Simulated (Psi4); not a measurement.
# AlClF2: property calculation

The run: property calculation of AlClF2. Method and program: PBE/def2-QZVPP, RKS (Psi4 1.11).

The geometry comes from this level: PBE0-D4/def2-TZVP.

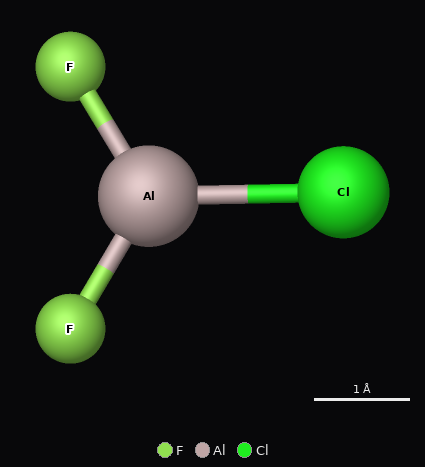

**Figure 1.** The input geometry (ball-and-stick view, seen at a tilt). Sticks mark near contacts.

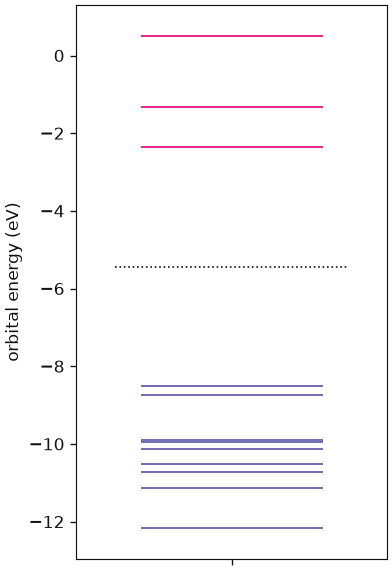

**Figure 2.** Orbital energies near the frontier; the dotted line parts filled from empty levels, and levels within 0.02 eV of each other stand side by side. Highest filled −8.51 eV, lowest empty −2.36 eV, 6.15 eV apart.

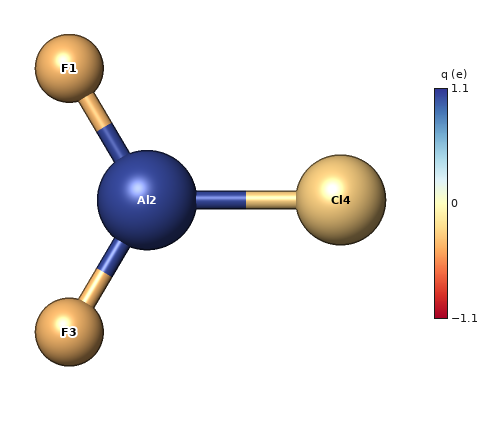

**Figure 3.** Mulliken charges, as the colour of each atom (ball-and-stick view, seen on its broad side; atoms are numbered from 1 in the order of the input). By element: F −0.37, Al +1.03 and Cl −0.28 e.

The input that produced these results follows, with the program's output.

### Input (run.py)
```python
import psi4

psi4.set_memory('1600 MB')
psi4.set_num_threads(1)
psi4.set_output_file('alclf2.out', False)

molecule = psi4.geometry("""
0 1
F      0.997200     0.721760     1.149640
Al     0.069280    -0.050750     0.053570
F      0.273490    -1.653820    -0.164660
Cl    -1.339980     0.982810    -1.038560
symmetry c1
""")

options = {'basis': 'def2-QZVPP', 'puream': True, 'scf_type': 'df', 'dft_radial_points': 99, 'dft_spherical_points': 590}
psi4.set_options(options)

e_tot, wfn = psi4.energy("pbe", return_wfn=True)
psi4.oeprop(wfn, "DIPOLE", "QUADRUPOLE", "MULLIKEN_CHARGES", "LOWDIN_CHARGES", title="PBE")
print(f'total energy {e_tot:.8f} hartree = {e_tot * 27.211386:.5f} eV')
```

Command:
```bash
python run.py
```

### What the program printed
```
Psi4 1.11 release

   => Loading Basis Set <=

    Name: DEF2-QZVPP
    Role: ORBITAL
    Keyword: BASIS

         ---------------------------------------------------------
                                   SCF
                              RKS Reference
                        1 Threads,   1525 MiB Core
         ---------------------------------------------------------

  ==> Geometry <==

    Molecular point group: c1
    Full point group: C1

    Geometry (in Angstrom), charge = 0, multiplicity = 1:

       Center              X                  Y                   Z               Mass
    ------------   -----------------  -----------------  -----------------  -----------------
         F            1.205782149638     0.568771484575     1.311313402289    18.998403162730
         AL           0.277862149638    -0.203738515425     0.215243402289    26.981538530000
         F            0.482072149638    -1.806808515425    -0.002986597711    18.998403162730
         CL          -1.131397850362     0.829821484575    -0.876886597711    34.968852682000

  Running in c1 symmetry.

  Rotational constants: A =      0.22479  B =      0.10665  C =      0.07233 [cm^-1]
  Rotational constants: A =   6739.13738  B =   3197.27970  C =   2168.47854 [MHz]
  Nuclear repulsion =  198.347935170660406

  Charge       = 0
  Multiplicity = 1
  Electrons    = 48
  Nalpha       = 24
  Nbeta        = 24

  ==> Algorithm <==

  SCF Algorithm Type is DF.
  DIIS enabled.
  MOM disabled.
  Fractional occupation disabled.
  Guess Type is SAD.
  Energy threshold   = 1.00e-06
  Density threshold  = 1.00e-06
  Integral threshold = 1.00e-12

  ==> Primary Basis <==

  Basis Set: DEF2-QZVPP
    Blend: DEF2-QZVPP
    Number of shells: 78
    Number of basis functions: 254
    Number of Cartesian functions: 316
    Spherical Harmonics?: true
    Max angular momentum: 4

  ==> DFT Potential <==

   => LibXC <=

    Version 7.1.2

   => Composite Functional: PBE <=

    PBE GGA Exchange-Correlation Functional

    Deriv               =              1
    GGA                 =           TRUE
    Meta                =          FALSE

    Exchange Hybrid     =          FALSE
    MP2 Hybrid          =          FALSE

   => Exchange Functionals <=

    1.0000     XC_GGA_X_PBE

   => Correlation Functionals <=

    1.0000     XC_GGA_C_PBE

   => LibXC Density Thresholds  <==

    XC_GGA_C_PBE:  1.00E-12
    XC_GGA_X_PBE:  1.00E-15

   => Molecular Quadrature <=

    Radial Scheme          =       TREUTLER
    Pruning Scheme         =           NONE
    Nuclear Scheme         =       TREUTLER

    Blocking Scheme        =         OCTREE
    BS radius alpha        =              1
    Pruning alpha          =              1
    Radial Points          =             99
    Spherical Points       =            590
    Total Points           =         225963
    Total Blocks           =           1727
    Max Points             =            256
    Max Functions          =            231
    Weights Tolerance      =       1.00E-15

   => Loading Basis Set <=

    Name: (DEF2-QZVPP AUX)
    Role: JKFIT
    Keyword: DF_BASIS_SCF

  ==> Integral Setup <==

  DFHelper Memory: AOs need 0.196 GiB; user supplied 0.196 GiB.
  SCF_SUBTYPE=INCORE selected. In-core MEM_DF algorithm will be used.
  Using in-core AOs.

  ==> MemDFJK: Density-Fitted J/K Matrices <==

    J tasked:                   Yes
    K tasked:                    No
    wK tasked:                   No
    Memory [MiB]:               200
    Algorithm:                 Core
    Schwarz Cutoff:           1E-12
    Mask sparsity (%):       7.9546
    Fitting Condition:        1E-10

   => Auxiliary Basis Set <=

  Basis Set: (DEF2-QZVPP AUX)
    Blend: DEF2-UNIVERSAL-JKFIT
    Number of shells: 126
    Number of basis functions: 410
    Number of Cartesian functions: 496
    Spherical Harmonics?: true
    Max angular momentum: 4

  Cached 50.0% of DFT collocation blocks in 0.545 [GiB].

  Minimum eigenvalue in the overlap matrix is 2.6899592528E-04.
  Reciprocal condition number of the overlap matrix is 4.5799351035E-05.
    Using symmetric orthogonalization.

  ==> Pre-Iterations <==

  SCF Guess: Superposition of Atomic Densities via on-the-fly atomic UHF (no occupation information).

   -------------------------
    Irrep   Nso     Nmo
   -------------------------
     A        254     254
   -------------------------
    Total     254     254
   -------------------------

  ==> Iterations <==

                           Total Energy        Delta E     RMS |[F,P]|

   @DF-RKS iter SAD:  -901.59202689816254   -9.01592e+02   0.00000e+00
   @DF-RKS iter   1:  -901.96229275524524   -3.70266e-01   3.35094e-03 DIIS/ADIIS
   @DF-RKS iter   2:  -901.20771403450908    7.54579e-01   6.92472e-03 DIIS/ADIIS
   @DF-RKS iter   3:  -902.15485126059377   -9.47137e-01   9.74398e-04 DIIS/ADIIS
   @DF-RKS iter   4:  -902.17511726399766   -2.02660e-02   1.84362e-04 DIIS/ADIIS
   @DF-RKS iter   5:  -902.17586226304672   -7.44999e-04   6.69457e-05 DIIS
   @DF-RKS iter   6:  -902.17594243703286   -8.01740e-05   2.39037e-05 DIIS
   @DF-RKS iter   7:  -902.17595764389523   -1.52069e-05   7.59157e-06 DIIS
   @DF-RKS iter   8:  -902.17595898002457   -1.33613e-06   3.60830e-07 DIIS
   @DF-RKS iter   9:  -902.17595898373372   -3.70915e-09   7.33827e-08 DIIS
  Energy and wave function converged.

  ==> Post-Iterations <==

   Electrons on quadrature grid:
      Ntotal   =   47.9999968820 ; deviation = -3.118e-06

    Orbital Energies [Eh]
    ---------------------

    Doubly Occupied:

       1A   -100.682203     2A    -55.439269     3A    -24.248848
       4A    -24.248845     5A     -9.194171     6A     -7.013941
       7A     -7.010018     8A     -7.009120     9A     -3.992996
      10A     -2.599998    11A     -2.592901    12A     -2.592233
      13A     -1.077187    14A     -1.069012    15A     -0.765759
      16A     -0.447126    17A     -0.409144    18A     -0.394010
      19A     -0.386897    20A     -0.372622    21A     -0.365484
      22A     -0.364189    23A     -0.321092    24A     -0.312815

    Virtual:

      25A     -0.086815    26A     -0.048521    27A      0.018827
      28A      0.021985    29A      0.055417    30A      0.061285
      31A      0.084647    32A      0.097007    33A      0.108928
      34A      0.130793    35A      0.132005    36A      0.156796
      37A      0.182835    38A      0.186788    39A      0.218882
      40A      0.237577    41A      0.270103    42A      0.280538
      43A      0.296987    44A      0.333539    45A      0.341158
      46A      0.378100    47A      0.384377    48A      0.398467
      49A      0.405450    50A      0.433863    51A      0.448660
      52A      0.448859    53A      0.457184    54A      0.465579
      55A      0.468978    56A      0.512484    57A      0.525613
      58A      0.540772    59A      0.558805    60A      0.562474
      61A      0.567735    62A      0.599627    63A      0.635578
      64A      0.652229    65A      0.741494    66A      0.772325
      67A      0.786338    68A      0.839301    69A      1.024544
      70A      1.045829    71A      1.052251    72A      1.088400
      73A      1.094559    74A      1.112958    75A      1.121356
      76A      1.122040    77A      1.146492    78A      1.162977
      79A      1.182937    80A      1.186069    81A      1.189476
      82A      1.224322    83A      1.246490    84A      1.250948
      85A      1.267944    86A      1.334327    87A      1.375418
      88A      1.393854    89A      1.414182    90A      1.417711
      91A      1.427117    92A      1.467225    93A      1.474641
      94A      1.499233    95A      1.501215    96A      1.531487
      97A      1.532264    98A      1.606724    99A      1.665706
     100A      1.677356   101A      1.715465   102A      1.726481
     103A      1.729478   104A      1.749608   105A      1.757661
     106A      1.773830   107A      1.810424   108A      1.830199
     109A      1.849732   110A      1.853049   111A      1.879965
     112A      1.934198   113A      1.963858   114A      2.082252
     115A      2.095272   116A      2.222628   117A      2.304215
     118A      2.323727   119A      2.418882   120A      2.481659
     121A      2.485225   122A      2.541849   123A      2.743583
     124A      2.775426   125A      2.887266   126A      2.918829
     127A      3.139010   128A      3.179271   129A      3.287426
     130A      3.346779   131A      3.366989   132A      3.473915
     133A      3.474641   134A      3.507647   135A      3.513494
     136A      3.557753   137A      3.587290   138A      3.625680
     139A      3.695221   140A      3.734520   141A      3.775520
     142A      3.777988   143A      3.809227   144A      3.824381
     145A      3.827078   146A      3.888165   147A      3.912919
     148A      3.940926   149A      3.973481   150A      4.023525
     151A      4.035123   152A      4.047470   153A      4.099109
     154A      4.120518   155A      4.133156   156A      4.140645
     157A      4.236440   158A      4.321830   159A      4.330314
     160A      4.368108   161A      4.411334   162A      4.468677
     163A      4.504908   164A      4.618474   165A      4.619181
     166A      4.700945   167A      4.708342   168A      4.765430
     169A      4.919854   170A      5.001892   171A      5.114947
     172A      5.117249   173A      5.122725   174A      5.308820
     175A      5.330890   176A      5.349681   177A      5.542952
     178A      5.555649   179A      5.707374   180A      5.728360
     181A      5.990086   182A      6.160965   183A      6.216867
     184A      6.259276   185A      6.363526   186A      6.403883
     187A      6.937103   188A      7.079083   189A      7.322417
     190A      8.252070   191A      8.273711   192A      8.510067
     193A     10.456857   194A     10.479909   195A     10.574247
     196A     10.639193   197A     10.809059   198A     11.227136
     199A     11.228532   200A     11.233381   201A     11.235838
     202A     11.235988   203A     11.236369   204A     11.236654
     205A     11.239961   206A     11.242234   207A     11.247651
     208A     11.250965   209A     11.257830   210A     11.259583
     211A     11.267498   212A     11.272678   213A     11.284526
     214A     11.321152   215A     11.330004   216A     12.877862
     217A     14.371442   218A     14.379126   219A     14.388988
     220A     14.399843   221A     14.444580   222A     14.515766
     223A     14.562093   224A     14.568358   225A     14.655742
     226A     14.663346   227A     14.665879   228A     14.684077
     229A     14.750793   230A     14.875058   231A     15.402299
     232A     15.433472   233A     15.656232   234A     15.678314
     235A     15.684541   236A     15.748196   237A     16.005631
     238A     16.007482   239A     16.098181   240A     16.111583
     241A     16.274121   242A     16.362962   243A     28.452647
     244A     41.323855   245A     41.332566   246A     41.390264
     247A     45.855184   248A     53.944779   249A     53.960158
     250A     97.738236   251A    253.825708   252A    284.360758
     253A    284.378849   254A    524.118364

    Final Occupation by Irrep:
              A
    DOCC [    24 ]
    NA   [    24 ]
    NB   [    24 ]

  @DF-RKS Final Energy:  -902.17595898373372

   => Energetics <=

    Nuclear Repulsion Energy =            198.3479351706604064
    One-Electron Energy =               -1647.3674906555033886
    Two-Electron Energy =                 614.3067861582201203
    DFT Exchange-Correlation Energy =     -67.4631896571108030
    Empirical Dispersion Energy =           0.0000000000000000
    VV10 Nonlocal Energy =                  0.0000000000000000
    Total Energy =                       -902.1759589837337217

Computation Completed

Properties will be evaluated at   0.000000,   0.000000,   0.000000 [a0]

Properties computed using the SCF density matrix

 Multipole Moments:

 ------------------------------------------------------------------------------------
     Multipole            Electronic (a.u.)      Nuclear  (a.u.)        Total (a.u.)
 ------------------------------------------------------------------------------------

 L = 1.  Multiply by 2.5417464519 to convert [e a0] to [Debye]
 Dipole X            :          0.6874496           -0.8142203           -0.1267706
 Dipole Y            :         -0.5040225            0.5972125            0.0931900
 Dipole Z            :          0.5324510           -0.6311056           -0.0986546
 Magnitude           :                                                    0.1857092

 ------------------------------------------------------------------------------------

	total time  =         23 seconds =       0.38 minutes

Properties will be evaluated at   0.000000,   0.000000,   0.000000 [a0]

Properties computed using the PBE density matrix

 Multipole Moments:

 ------------------------------------------------------------------------------------
     Multipole            Electronic (a.u.)      Nuclear  (a.u.)        Total (a.u.)
 ------------------------------------------------------------------------------------

 L = 1.  Multiply by 2.5417464519 to convert [e a0] to [Debye]
 Dipole X            :          0.6874496           -0.8142203           -0.1267706
 Dipole Y            :         -0.5040225            0.5972125            0.0931900
 Dipole Z            :          0.5324510           -0.6311056           -0.0986546
 Magnitude           :                                                    0.1857092

 L = 2.  Multiply by 1.3450342976 to convert [e a0^2] to [Debye ang]
 Quadrupole XX       :       -160.7282876          135.4914557          -25.2368320
 Quadrupole XY       :         65.9964970          -65.5765851            0.4199119
 Quadrupole XZ       :       -116.5130298          113.7769829           -2.7360469
 Quadrupole YY       :       -187.3650348          159.0495385          -28.3154963
 Quadrupole YZ       :         20.9100896          -22.0663154           -1.1562258
 Quadrupole ZZ       :       -129.3275972          104.0967683          -25.2308289
 Traceless XX        :         -1.5879811            2.6122015            1.0242204
 Traceless YY        :        -28.2247282           26.1702844           -2.0544439
 Traceless ZZ        :         29.8127093          -28.7824858            1.0302235

 ------------------------------------------------------------------------------------
  Mulliken Charges: (a.u.)
   Center  Symbol    Alpha    Beta     Spin     Total
       1     F     4.68726  4.68726  0.00000 -0.37451
       2    AL     5.98563  5.98563  0.00000  1.02873
       3     F     4.68726  4.68726  0.00000 -0.37451
       4    CL     8.63985  8.63985  0.00000 -0.27971

   Total alpha = 24.00000, Total beta = 24.00000, Total charge = -0.00000

  Lowdin Charges: (a.u.)
   Center  Symbol    Alpha    Beta     Spin     Total
       1     F     4.34467  4.34467  0.00000  0.31066
       2    AL     7.11243  7.11243  0.00000 -1.22487
       3     F     4.34467  4.34467  0.00000  0.31067
       4    CL     8.19823  8.19823  0.00000  0.60354

  Total alpha = 24.00000, Total beta = 24.00000, Total charge = -0.00000
```

### Results in brief

| quantity | value |
| --- | --- |
| outcome | converged |
| total energy | −902.175959 hartree |
| basis functions | 254 |
| HOMO | −8.51 eV |
| LUMO | −2.36 eV |
| dipole moment | 0.47 D |
| hardware | 1 thread of Intel Xeon @ 2.70GHz, 189 GiB of memory available, shared host |
| wall time | 25 s |
| peak memory | 0.99 GiB |
